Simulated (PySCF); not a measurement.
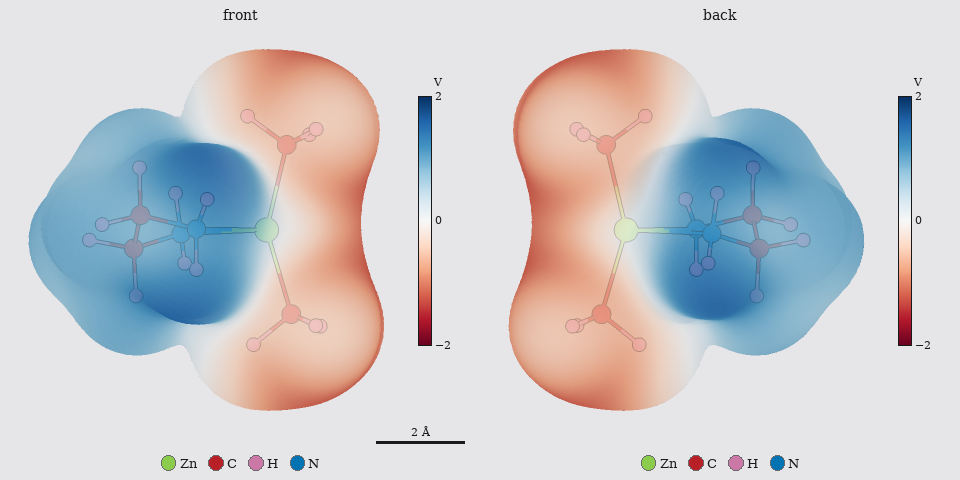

The picture shows: C$_{4}$H$_{14}$N$_{2}$Zn (SMILES [CH3][Zn]1([CH3])<-[NH2]CC[NH2]->1). The molecular electrostatic potential painted on the density surface at 0.001 e/bohr³, seen from the front and from behind; the colour scale runs from red (negative) to blue (positive).

Geometry: PBE0-D3(BJ)/def2-SVP.

Theory: PBE0/def2-SVPD, SCF density, gas phase (PySCF).

| atom | x (Å) | y (Å) | z (Å) |
| --- | --- | --- | --- |
| Zn | 0.9923 | -0.0116 | 0.6992 |
| C | 0.2967 | -0.0495 | 2.5750 |
| H | -0.8094 | -0.0174 | 2.6229 |
| H | 0.6554 | 0.8040 | 3.1780 |
| H | 0.6002 | -0.9561 | 3.1287 |
| C | 2.5278 | 0.0266 | -0.5826 |
| H | 2.2071 | 0.2334 | -1.6225 |
| H | 3.0762 | -0.9325 | -0.6152 |
| H | 3.2811 | 0.7949 | -0.3341 |
| N | -0.4961 | 1.4344 | -0.2784 |
| C | -1.2594 | 0.6971 | -1.2707 |
| C | -1.6410 | -0.6747 | -0.7349 |
| N | -0.4509 | -1.4261 | -0.3766 |
| H | -1.0894 | 1.7880 | 0.4702 |
| H | -0.0041 | 2.2249 | -0.6878 |
| H | -2.1740 | 1.2205 | -1.6083 |
| H | -0.6217 | 0.5690 | -2.1611 |
| H | -2.2477 | -0.5477 | 0.1770 |
| H | -2.2851 | -1.1854 | -1.4756 |
| H | 0.0407 | -1.7727 | -1.1989 |
| H | -0.6694 | -2.2236 | 0.2157 |

### Which sites attract a positive test charge, and which a negative one?

A positive charge is drawn to the negative regions and a negative charge to the positive ones. The most negative region (about −1.2 V) lies over C2 and C6, the most positive (about +1.6 V) over H14, H15, H20 and H21.

Timing: the TDDFT PBE0/def2-SVPD run behind this (21 atoms in its input) took 28 s (wall time) on 2 threads of AMD EPYC 9R45, with a peak memory of 1.6 GiB. The host was shared with other jobs, which can slow a run.
